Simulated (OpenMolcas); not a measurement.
# CBr2Cl2 (dibromodichloromethane): a chain of runs

Aim: the energy (UHF/6-31G*), then the energy (CASSCF(4,4)/6-31G*), then the energy (CASPT2(4,4)/6-31G*), then a single-point energy, then a single-point energy (SC-NEVPT2(4,4)/6-31G*) of CBr2Cl2 (dibromodichloromethane). 

The results are computed with OpenMolcas 26.06.

## Step 1: The molecule

CBr2Cl2 has 5 atoms, charge 0, and is taken as a singlet. SMILES: `ClC(Cl)(Br)Br`. The C2–Br5 distance was set to 2.523 Å, away from the relaxed value.

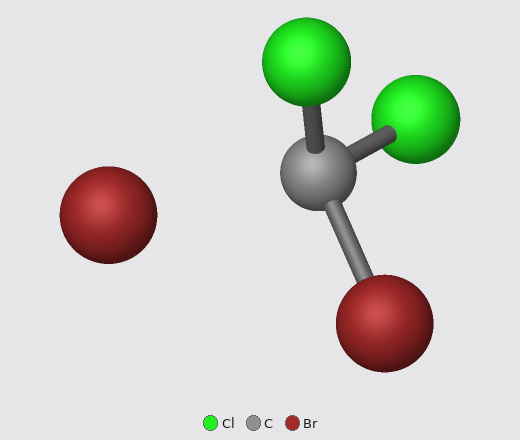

The structure, seen from a chosen angle (chlorine green, carbon grey, bromine red).

## Step 2: A single-point energy at UHF/6-31G(d) (RICD fitting, spherical functions) (run 1)

The input, step1.inp:

```
* CBr2Cl2 Hartree-Fock

&GATEWAY
  BasLib=$CurrDir
  Coord
  5
  angstrom
  Cl       0.160430      -1.297663       1.591837
  C       -0.425070      -0.380563       0.214437
  Cl      -1.852370       0.534337       0.669037
  Br      -0.870370      -1.597363      -1.229863
  Br       1.375400       1.204500      -0.566200
  Basis=6-31Gs
  Group=NoSym
  RICD

&SEWARD

&SCF
  UHF
  Scramble=0.25
  PrOrbitals=1
```

The basis set 6-31G* is read from a file made from the Basis Set Exchange's data (not shown).

Started as:

```
$ export MOLCAS_MEM=1860
$ pymolcas step1.inp > step1.log
```

Output, cut to the lines that bear on the results:

```text
--- Start Module: gateway ---
[...]
--- Stop Module: gateway /rc=_RC_ALL_IS_WELL_ ---
[...]
--- Start Module: seward ---
[...]
      Basis functions          114
--- Stop Module: seward /rc=_RC_ALL_IS_WELL_ ---
[...]
--- Start Module: scf ---
[...]
       Convergence after  22 Iterations
[...]
::    Total SCF energy                              -6100.9233408675
[...]
      Total spin, S                                     0.0000000001
[...]
      Dipole Moment (debye):
      Origin of the operator (angstrom)=   -0.1018   -0.2597   -0.2507
                   X= -1.5643E+00               Y= -1.4916E+00               Z=  4.5051E-01           Total=  2.2079E+00
      Quadrupole Moment (debye*angstrom):
[...]
--- Stop Module: scf /rc=_RC_ALL_IS_WELL_ ---
[...]
```

It took 17 s on 1 thread of Arm Neoverse V2, shared host; peak memory 0.11 GiB.

## Step 3: The energy at CASSCF(4,4)/6-31G(d) (RICD fitting, spherical functions) (run 2)

The input, step2.input:

```
* CBr2Cl2 CASSCF
>>> EXPORT MOLCAS_PRINT=2

&GATEWAY
  BASLIB = $CurrDir
  COORD
  5
  angstrom
  Cl       0.160430      -1.297663       1.591837
  C       -0.425070      -0.380563       0.214437
  Cl      -1.852370       0.534337       0.669037
  Br      -0.870370      -1.597363      -1.229863
  Br       1.375400       1.204500      -0.566200
  BASIS = 6-31Gs
  GROUP = NoSym
  RICD

&SEWARD

&RASSCF
  FILEORB = $CurrDir/step1.UnaOrb
  SPIN = 1
  NACTEL = 4 0 0
  INACTIVE = 53
  RAS2 = 4
  ORBLISTING = Few
  ORBAPPEAR = Compact
```

The basis set 6-31G* is read from a file made from the Basis Set Exchange's data (not shown).

Started as:

```
$ export MOLCAS_MEM=1860
$ pymolcas step2.input > step2.log
```

Output, cut to the lines that bear on the results:

```text
--- Start Module: gateway ---
[...]
--- Stop Module: gateway /rc=_RC_ALL_IS_WELL_ ---
[...]
--- Start Module: seward ---
[...]
      Basis functions          114
--- Stop Module: seward /rc=_RC_ALL_IS_WELL_ ---
[...]
--- Start Module: rasscf ---
[...]
      Number of active orbitals                  4
[...]
      Spin quantum number                      0.0
[...]
      Active orbitals                            4
[...]
      Number of CSFs                            20
[...]
      Number of root(s) required                 1
[...]
      Convergence after 16 iterations
[...]
      printout of CI-coefficients larger than  0.05 for root  1
      energy=   -6100.985596
      conf/sym  1111     Coeff  Weight
             1  2200  -0.95146 0.90527
             8  2002   0.10540 0.01111
            12  0220   0.28002 0.07841
      Natural orbitals and occupation numbers for root  1
      sym 1:   1.837360   1.970719   0.163102   0.028818
      ************************************************************************************************************************
      *                                                    Final results                                                     *
[...]
::    RASSCF root number  1 Total energy:  -6100.98559623
[...]
      Total electronic charge=  110.000000
      Total            charge=   -0.000000
[...]
      Dipole Moment (debye):
      Origin of the operator (angstrom)=   -0.1018   -0.2597   -0.2507
                   X= -4.6615E-01               Y= -5.8669E-01               Z=  1.4185E-01           Total=  7.6264E-01
      Quadrupole Moment (debye*angstrom):
[...]
--- Stop Module: rasscf /rc=_RC_ALL_IS_WELL_ ---
[...]
```

It took 14 s on 1 thread of Arm Neoverse V2, shared host; peak memory 0.11 GiB.

## Step 4: A single-point energy at CASPT2(4,4)/6-31G(d) (RICD fitting, spherical functions) (run 3)

The input, step3.inp:

```
>>> EXPORT MOLCAS_PRINT=2

&GATEWAY
 BasLib
 $CurrDir
 Coord
 5
 angstrom
 Cl       0.160430      -1.297663       1.591837
 C       -0.425070      -0.380563       0.214437
 Cl      -1.852370       0.534337       0.669037
 Br      -0.870370      -1.597363      -1.229863
 Br       1.375400       1.204500      -0.566200
 Basis
 6-31Gs
 Group
 NoSym
 RICD

&SEWARD

&RASSCF
 FileOrb
 $CurrDir/step2.RasOrb
 Spin
 1
 Nactel
 4 0 0
 Inactive
 53
 Ras2
 4
 OrbListing
 Few
 OrbAppear
 Compact

&CASPT2
 IPEA
 0.25
 Imaginary
 0.1
 Frozen
 29
```

The basis set 6-31G* is read from a file made from the Basis Set Exchange's data (not shown).

Started as:

```
$ export MOLCAS_MEM=1860
$ pymolcas step3.inp > step3.log
```

Output, cut to the lines that bear on the results:

```text
--- Start Module: gateway ---
[...]
--- Stop Module: gateway /rc=_RC_ALL_IS_WELL_ ---
[...]
      Basis functions          114
[...]
--- Start Module: rasscf ---
[...]
      Number of active orbitals                  4
[...]
      Spin quantum number                      0.0
[...]
      Active orbitals                            4
[...]
      Number of CSFs                            20
[...]
      Number of root(s) required                 1
[...]
      Convergence after  4 iterations
[...]
      printout of CI-coefficients larger than  0.05 for root  1
      energy=   -6100.985596
      conf/sym  1111     Coeff  Weight
             1  2200  -0.95145 0.90527
             8  2002   0.10541 0.01111
            12  0220   0.28002 0.07841
      Natural orbitals and occupation numbers for root  1
      sym 1:   1.837357   1.970718   0.163105   0.028819
      ************************************************************************************************************************
      *                                                    Final results                                                     *
[...]
::    RASSCF root number  1 Total energy:  -6100.98559623
[...]
      Total electronic charge=  110.000000
      Total            charge=   -0.000000
[...]
      Dipole Moment (debye):
      Origin of the operator (angstrom)=   -0.1018   -0.2597   -0.2507
                   X= -4.6614E-01               Y= -5.8670E-01               Z=  1.4184E-01           Total=  7.6264E-01
      Quadrupole Moment (debye*angstrom):
[...]
--- Stop Module: rasscf /rc=_RC_ALL_IS_WELL_ ---
[...]
--- Start Module: caspt2 ---
[...]
 ###    WARNING: User changed nr of frozen orbitals.                         ###
 ###############################################################################
[...]
      E2 (Variational):          -0.8543133927
      Total energy:           -6101.8399096209
[...]
      Reference weight:           0.79640
[...]
::    CASPT2 Root  1     Total energy:  -6101.83990962
[...]
--- Stop Module: caspt2 /rc=_RC_ALL_IS_WELL_ ---
[...]
```

Wall time 11 s (1 thread of Arm Neoverse V2, shared host); peak memory 0.12 GiB.

## Step 5: A single-point energy at CASPT2[IPEA 0](4,4)/6-31G(d) (RICD fitting, spherical functions) (run 4)

The input, step4.inp:

```
* CBr2Cl2 CASPT2

&GATEWAY
  BasLib = $CurrDir
  Coord
  5
  angstrom
  Cl       0.160430      -1.297663       1.591837
  C       -0.425070      -0.380563       0.214437
  Cl      -1.852370       0.534337       0.669037
  Br      -0.870370      -1.597363      -1.229863
  Br       1.375400       1.204500      -0.566200
  Basis = 6-31Gs
  Group = NoSym
  RICD

&SEWARD

&RASSCF
  FileOrb = $CurrDir/step2.RasOrb
  Spin = 1
  Nactel = 4 0 0
  Inactive = 53
  Ras2 = 4
  OrbListing = Few
  OrbAppear = Compact

&CASPT2
  IPEA = 0
  Imaginary = 0.1
  Frozen = 29
```

The basis set 6-31G* is read from a file made from the Basis Set Exchange's data (not shown).

Started as:

```
$ export MOLCAS_MEM=1860
$ pymolcas step4.inp > step4.log
```

Output, cut to the lines that bear on the results:

```text
--- Start Module: gateway ---
[...]
--- Stop Module: gateway /rc=_RC_ALL_IS_WELL_ ---
[...]
      Basis functions          114
[...]
--- Start Module: rasscf ---
[...]
      Number of active orbitals                  4
[...]
      Spin quantum number                      0.0
[...]
      Active orbitals                            4
[...]
      Number of CSFs                            20
[...]
      Number of root(s) required                 1
[...]
      Convergence after  4 iterations
[...]
      printout of CI-coefficients larger than  0.05 for root  1
      energy=   -6100.985596
      conf/sym  1111     Coeff  Weight
             1  2200  -0.95145 0.90527
             8  2002   0.10541 0.01111
            12  0220   0.28002 0.07841
      Natural orbitals and occupation numbers for root  1
      sym 1:   1.837357   1.970718   0.163105   0.028819
      ************************************************************************************************************************
      *                                                    Final results                                                     *
[...]
::    RASSCF root number  1 Total energy:  -6100.98559623
[...]
      Total electronic charge=  110.000000
      Total            charge=   -0.000000
[...]
      Dipole Moment (debye):
      Origin of the operator (angstrom)=   -0.1018   -0.2597   -0.2507
                   X= -4.6614E-01               Y= -5.8670E-01               Z=  1.4184E-01           Total=  7.6264E-01
      Quadrupole Moment (debye*angstrom):
[...]
--- Stop Module: rasscf /rc=_RC_ALL_IS_WELL_ ---
[...]
--- Start Module: caspt2 ---
[...]
 ###    WARNING: User changed nr of frozen orbitals.                         ###
 ###############################################################################
[...]
      E2 (Variational):          -0.8572020834
      Total energy:           -6101.8427983117
[...]
      Reference weight:           0.79430
[...]
::    CASPT2 Root  1     Total energy:  -6101.84279831
[...]
--- Stop Module: caspt2 /rc=_RC_ALL_IS_WELL_ ---
[...]
```

Wall time 11 s (1 thread of Arm Neoverse V2, shared host); peak memory 0.12 GiB.

## Step 6: A single-point energy at SC-NEVPT2(4,4)/6-31G(d) (RICD fitting, spherical functions) (run 5)

The input, step5.input:

```
&GATEWAY
BasLib=$CurrDir
Coord
5
angstrom
Cl       0.160430      -1.297663       1.591837
C       -0.425070      -0.380563       0.214437
Cl      -1.852370       0.534337       0.669037
Br      -0.870370      -1.597363      -1.229863
Br       1.375400       1.204500      -0.566200
Basis=6-31Gs
Group=NoSym
RICD
&SEWARD
&RASSCF
FileOrb=$CurrDir/step2.RasOrb
Spin=1
Nactel=4 0 0
Inactive=53
Ras2=4
OrbListing=Few
OrbAppear=Compact
&CASPT2
SC-NEVPT2
Frozen=29
```

The basis set 6-31G* is read from a file made from the Basis Set Exchange's data (not shown).

Started as:

```
$ export MOLCAS_MEM=1860
$ pymolcas step5.input > step5.log
```

Output, cut to the lines that bear on the results:

```text
--- Start Module: gateway ---
[...]
--- Stop Module: gateway /rc=_RC_ALL_IS_WELL_ ---
[...]
      Basis functions          114
[...]
--- Start Module: rasscf ---
[...]
      Number of active orbitals                  4
[...]
      Spin quantum number                      0.0
[...]
      Active orbitals                            4
[...]
      Number of CSFs                            20
[...]
      Number of root(s) required                 1
[...]
      Convergence after  4 iterations
[...]
      printout of CI-coefficients larger than  0.05 for root  1
      energy=   -6100.985596
      conf/sym  1111     Coeff  Weight
             1  2200  -0.95145 0.90527
             8  2002   0.10541 0.01111
            12  0220   0.28002 0.07841
      Natural orbitals and occupation numbers for root  1
      sym 1:   1.837357   1.970718   0.163105   0.028819
      ************************************************************************************************************************
      *                                                    Final results                                                     *
[...]
::    RASSCF root number  1 Total energy:  -6100.98559623
[...]
      Total electronic charge=  110.000000
      Total            charge=   -0.000000
[...]
      Dipole Moment (debye):
      Origin of the operator (angstrom)=   -0.1018   -0.2597   -0.2507
                   X= -4.6614E-01               Y= -5.8670E-01               Z=  1.4184E-01           Total=  7.6264E-01
      Quadrupole Moment (debye*angstrom):
[...]
--- Stop Module: rasscf /rc=_RC_ALL_IS_WELL_ ---
[...]
--- Start Module: caspt2 ---
[...]
 ###    WARNING: User changed nr of frozen orbitals.                         ###
 ###############################################################################
[...]
      E2 (Variational):          -0.8475001187
[...]
      E2 (Variational):          -0.8464430938
      Total energy:           -6101.8320393221
[...]
      Reference weight:           0.80114
[...]
::    SC-NEVPT2 Root  1     Total energy:  -6101.83203932
[...]
--- Stop Module: caspt2 /rc=_RC_ALL_IS_WELL_ ---
[...]
```

Run time: 9.3 s. Hardware: 1 thread of Arm Neoverse V2, shared host; peak memory 0.12 GiB.

## Step 7: Results

```
                                                         quantity           value
                                  run 1, UHF/6-31G*: total energy  -6100.92334 Eh
                                 run 1, UHF/6-31G*: dipole moment          2.21 D
                                   run 1, UHF/6-31G*: HOMO energy       -11.12 eV
                                   run 1, UHF/6-31G*: LUMO energy        -1.16 eV
                                 run 1, UHF/6-31G*: HOMO–LUMO gap         9.96 eV
                          run 2, CASSCF(4,4)/6-31G*: total energy  -6100.98560 Eh
        run 2, CASSCF(4,4)/6-31G*: dipole moment (CASSCF density)          0.76 D
                          run 3, CASPT2(4,4)/6-31G*: total energy  -6101.83991 Eh
        run 3, CASPT2(4,4)/6-31G*: dipole moment (CASSCF density)          0.76 D
                  run 4, CASPT2[IPEA 0](4,4)/6-31G*: total energy  -6101.84280 Eh
run 4, CASPT2[IPEA 0](4,4)/6-31G*: dipole moment (CASSCF density)          0.76 D
                       run 5, SC-NEVPT2(4,4)/6-31G*: total energy  -6101.83204 Eh
     run 5, SC-NEVPT2(4,4)/6-31G*: dipole moment (CASSCF density)          0.76 D
```

What this shows: Mulliken charges (run 2, CASSCF(4,4)/6-31G*) run from -0.23 on C2 to +0.09 on Cl1. Mulliken charges (run 3, CASPT2(4,4)/6-31G*) of the CASSCF density run from -0.23 on C2 to +0.09 on Cl1; they depend strongly on the basis. Mulliken charges (run 4, CASPT2[IPEA 0](4,4)/6-31G*) of the CASSCF density run from -0.23 on C2 to +0.09 on Cl1. Mulliken charges (run 5, SC-NEVPT2(4,4)/6-31G*) of the CASSCF density run from -0.23 on C2 to +0.09 on Cl1; they depend strongly on the basis.
